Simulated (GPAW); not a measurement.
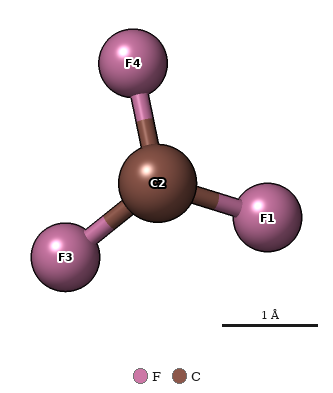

Fig. 1: The structure (ball-and-stick view, seen on its broad side; atoms are numbered from 1 in the order of the input). Bond lengths as drawn: C–F 1.31 Å.

## Property calculation, with input and output: CF$_{3}$

- system: CF$_{3}$, multiplicity 2, SMILES F[C](F)F
- method: RPBE/plane waves, UKS, scalar-relativistic datasets (GPAW 26.7.0)

The geometry comes from this level: PBE0-D4/def2-TZVP.

The input (run.py):
```python
import numpy as np
from ase import Atoms
from ase.units import Bohr, Debye
from gpaw import GPAW, PW

positions_bohr = np.array(
              [[ -2.319639,   0.047054,   0.501533],
               [ -0.074644,  -0.112439,  -0.541784],
               [  1.245141,  -1.974575,   0.429535],
               [  1.149142,   2.039959,  -0.389095]])
molecule = Atoms(['F', 'C', 'F', 'F'], positions=positions_bohr * Bohr)
molecule.center(vacuum=4.5)
molecule.set_initial_magnetic_moments([0.25, 0.25, 0.25, 0.25])

calc = GPAW(mode={'name': 'pw', 'ecut': 450},
            occupations={'name': 'fermi-dirac', 'width': 0.02, 'fixmagmom': True},
            xc='RPBE',
            symmetry='off',
            maxiter=100,
            txt='-')
molecule.calc = calc

energy = molecule.get_potential_energy()
print(f'Energy: {energy:.5f} eV')
forces = molecule.get_forces()
print('Forces (eV/Ang)')
for symbol, f in zip(molecule.symbols, forces):
    print(f'{symbol:2} {f[0]:9.4f} {f[1]:9.4f} {f[2]:9.4f}')
dipole = molecule.get_dipole_moment() / Debye
print(f'Dipole                  {np.linalg.norm(dipole):.3f} D')
```

Run on 1 thread of Arm Neoverse V2, 24 GiB of memory available, shared host.

Command:
```bash
python3 -u run.py | tee run.out
```

Output:
```
__  _  _
 | _ |_)|_||  |
 |__||  | ||/\| - 26.7.0

units:  Angstrom and eV
cores:  1
OpenMP: False

Versions:
  Python: 3.12.14
  ASE:    3.29.0
  Numpy:  2.5.5
  Scipy:  1.18.1
  Libxc:  7.0.0

        _gpaw.cpython-312-aarch64-linux-gnu.so

Input parameters:
  mode=PW(ecut=450),
  maxiter=100,
  occupations=Occupations(name='fermi-dirac', width=0.02, fixmagmom=True),
  symmetry=Symmetry(point_group=False, time_reversal=False),
  xc=XC(name='RPBE')

Diagonalizing LCAO Hamiltonian
Converting LCAO to pw mode
        .--------------------------.
       /|                          |
      / |                          |
     /  |                          |
    /   |                          |
   /    |                          |
  /     |                          |
 *      |                          |
 |      |                          |
 |      |       F    F             |
 |      |          CF              |
 |      |                          |
 |      .--------------------------.
 |     /                          /
 |    /                          /
 |   /                          /
 |  /                          /
 | /                          /
 |/                          /
 *--------------------------*

Atoms  # Å, Bohr magnetons
|   | symbol |        x |        y |        z |    initial magnetic moments |
|---|--------|----------|----------|----------|-----------------------------|
| 0 |      F | 4.500000 | 5.569800 | 5.052100 | ( 0.0000,  0.0000,  0.2500) |
| 1 |      C | 5.688000 | 5.485400 | 4.500000 | ( 0.0000,  0.0000,  0.2500) |
| 2 |      F | 6.386400 | 4.500000 | 5.014000 | ( 0.0000,  0.0000,  0.2500) |
| 3 |      F | 6.335600 | 6.624400 | 4.580800 | ( 0.0000,  0.0000,  0.2500) |

Unit cell  # Å
| periodic |         x |         y |        z |   lengths |    angles |
|----------|-----------|-----------|----------|-----------|-----------|
|       no | 10.886400 |  0.000000 | 0.000000 | 10.886400 | 90.000000 |
|       no |  0.000000 | 11.124400 | 0.000000 | 11.124400 | 90.000000 |
|       no |  0.000000 |  0.000000 | 9.552100 |  9.552100 | 90.000000 |

Number of symmetries: 1
Symmetry operations  # r_c * U_cc + t_c -> r_c
|   | kind |            matrix            |
|---|------|------------------------------|
| 0 |  E   |  1, 0, 0,  0, 1, 0,  0, 0, 1 |

BZ-sampling:
  Number of BZ points: 1
  Number of IBZ points: 1

  Monkhorst-Pack size: [1, 1, 1]
  Monkhorst-Pack shift: [0, 0, 0]

K-points  # in reciprocal-cell coordinates
|   |                                coordinates |     weight |
|---|--------------------------------------------|------------|
| 0 | (  0.00000000,   0.00000000,   0.00000000) | 1.00000000 |

Plane wave coefficients: 12538
Cutoff: 450.00000000000006 eV

Spin-components: 2 (collinear spins)
Bands:           16
Projectors:      20
Spin-degeneracy: 1
Datatype:        float64

  Storage: CPU
  Wave functions: 6_419_456 bytes (6_419_456 per core)
  Projectors: 4_613_984 bytes (4_613_984 per core)

Parallelization:
  kpt:    1
  domain: 1
  band:   1

Density:
  Valence electrons: 25.0
  Components: 2
  Grid points: [54 56 48]
  Charge: 0.0  # |e|

Potential:
  Grid points: [54 56 48]

species:
  F:
    name:    Fluorine
    Z:       9.0
    valence: 7
    core:    2
    charge:  0.0  # [|e|]
    file:    F.RPBE.gz
    compensation charges:
      type: gauss
      rc: 0.20  # [Å]
      lmax: 2
    cutoffs:
      filter: 1.14  # [Å]
      core: 0.74  # [Å]
    projectors
    | kind |    occ | energy [eV] | rcut [Å] |
    |------|--------|-------------|----------|
    |   2s |  2.000 |     -29.979 |    0.635 |
    |   2p |  5.000 |     -11.057 |    0.635 |
    |    s |        |      -2.768 |    0.635 |
    |    p |        |      16.154 |    0.635 |
    |    d |        |       0.000 |    0.635 |

    Using partial waves for F as LCAO basis

  C:
    name:    Carbon
    Z:       6.0
    valence: 4
    core:    2
    charge:  0.0  # [|e|]
    file:    C.RPBE.gz
    compensation charges:
      type: gauss
      rc: 0.20  # [Å]
      lmax: 2
    cutoffs:
      filter: 1.14  # [Å]
      core: 1.14  # [Å]
    projectors
    | kind |    occ | energy [eV] | rcut [Å] |
    |------|--------|-------------|----------|
    |   2s |  2.000 |     -13.815 |    0.635 |
    |   2p |  2.000 |      -5.254 |    0.635 |
    |    s |        |      13.396 |    0.635 |
    |    p |        |      21.957 |    0.635 |
    |    d |        |       0.000 |    0.635 |

    Using partial waves for C as LCAO basis

Reference energy: -9178.540645  # eV

eigensolver:
  PPCG
  Converge bands: occupied
  niter=2

density mixing:
  MSR1-Mixer
  Pratt-step length: 0.05
  Maximum mixing coefficient: 0.75
  Old densities: 10
  SVD Regularization: 0.005
  Good broyden scale: 1.0
  Trust region scale: 1.0
  Backstep threshold: 4.0
  History deletion threshold: 6.0
  Fourier metric: weight=20.0, sigma=0.015

occupation numbers:
  Fixed magnetic moment: 1.000
  Fermi-Dirac:
    width: 0.0200  # eV

poisson solver:
  ecut: 3600.0000000000005  # eV

xc functional:
  name: RPBE with 2 nearest neighbor stencil

Initialization done in: 1.653 s

convergence criteria:
- Maximum [total energy] change in last 3 cyles: 0.0005 eV / valence electron
- Maximum integral of absolute [dens]ity change: 0.0001 electrons / valence electron
- Maximum integral of absolute [eigenst]ate change: 4e-08 eV^2 / valence electron
maximum number of iterations: 100

SCF iterations
|iter     |     time |      energy | eigst |  dens |  magmom |
|---------|----------|-------------|-------|-------|---------|
|iter:   1| 00:00:02 |  -17.361184 | +0.11 |       |  +0.9991|
|iter:   2| 00:00:04 |  -17.308509 | -1.75 | -0.92 |  +0.9991|
|iter:   3| 00:00:05 |  -17.286493 | -0.80 | -0.95 |  +0.9997|
|iter:   4| 00:00:06 |  -17.363983 | -2.18 | -1.43 |  +0.9999|
|iter:   5| 00:00:08 |  -17.389606 | -2.57 | -1.72 |  +1.0000|
|iter:   6| 00:00:09 |  -17.393701 | -3.64 | -2.27 |  +1.0000|
|iter:   7| 00:00:11 |  -17.393978c| -4.68 | -2.82 |  +1.0000|
|iter:   8| 00:00:12 |  -17.394000c| -5.44 | -3.30 |  +1.0000|
|iter:   9| 00:00:13 |  -17.394001c| -6.16 | -3.75 |  +1.0000|
|iter:  10| 00:00:14 |  -17.394001c| -7.18 | -4.10c|  +1.0000|
|iter:  11| 00:00:16 |  -17.394001c| -8.03c| -4.62c|  +1.0000|

Converged in 11 steps
SCF loop duration: 13.991 s (1.272 s/step)
Energy contributions relative to reference atoms: (reference = -9178.540645)

Energy contributions:
  Kinetic:          19.987463
  Coulomb:         -18.389390
  Zero:              0.738761
  External:          0.000000
  Xc:              -19.730835
  Entropy:          -0.000000
  Spinorbit:         0.000000
  ----------------------------
  Free energy:     -17.394001
  Extrapolated:    -17.394001

dipole moment: (-0.003897, -0.006393, -0.030241)  # |e|*Ang

Total magnetic moment: (0.000000, 0.000000, 1.000000)

Local magnetic moments
|        x |        y |        z |
|----------|----------|----------|
| 0.000000 | 0.000000 | 0.070940 |  # F    0
| 0.000000 | 0.000000 | 0.280605 |  # C    1
| 0.000000 | 0.000000 | 0.070979 |  # F    2
| 0.000000 | 0.000000 | 0.070896 |  # F    3

Fermi levels: -0.861, -5.350
Eigenvalues  # (at kpt = [0.000, 0.000, 0.000])
| band index |      eig [eV] | occ [0-1] |      eig [eV] | occ [0-1] |
|------------|---------------|-----------|---------------|-----------|
|          0 |       -33.861 |     1.000 |       -33.662 |     1.000 |
|        ... |               |           |               |           |
|          5 |       -15.073 |     1.000 |       -14.865 |     1.000 |
|          6 |       -13.957 |     1.000 |       -13.160 |     1.000 |
|          7 |       -11.584 |     1.000 |       -11.432 |     1.000 |
|          8 |       -11.583 |     1.000 |       -11.431 |     1.000 |
|          9 |       -10.764 |     1.000 |       -10.595 |     1.000 |
|         10 |       -10.763 |     1.000 |       -10.594 |     1.000 |
|         11 |       -10.034 |     1.000 |        -9.961 |     1.000 |
|         12 |        -5.781 |     1.000 |        -3.242 |     0.000 |
|         13 |        -0.387 |     0.000 |        -0.195 |     0.000 |
|         14 |         0.733 |     0.000 |         0.851 |     0.000 |
|         15 |         0.766 |     0.000 |         0.888 |     0.000 |

Gap: 2.855 eV
Transition (v -> c):
  (s=1, k=0, n=12, [0.00, 0.00, 0.00]) -> (s=0, k=0, n=13, [0.00, 0.00, 0.00])
No difference between direct/indirect transitions
vacuum-level: 0.292  # V
Energy: -17.39400 eV

Forces  # eV/Ang
|        x |        y |        z |
|----------|----------|----------|
| -1.26325 |  0.06885 |  0.49715 |  # F    0
| -0.14013 | -0.20774 | -1.04196 |  # C    1
|  0.74255 | -1.03255 |  0.48996 |  # F    2
|  0.63562 |  1.17532 |  0.02995 |  # F    3

Force computation time: 0.233  # s
Forces (eV/Ang)
F    -1.2633    0.0689    0.4972
C    -0.1401   -0.2077   -1.0420
F     0.7426   -1.0326    0.4900
F     0.6356    1.1753    0.0300
Dipole                  0.150 D
```

Results in brief:

- outcome: converged
- energy relative to the program's reference atoms: −17.3940 eV
- largest force: 1.363 eV/Å
- dipole moment: 0.15 D
- wall time: 16 s
- peak memory: 0.49 GiB
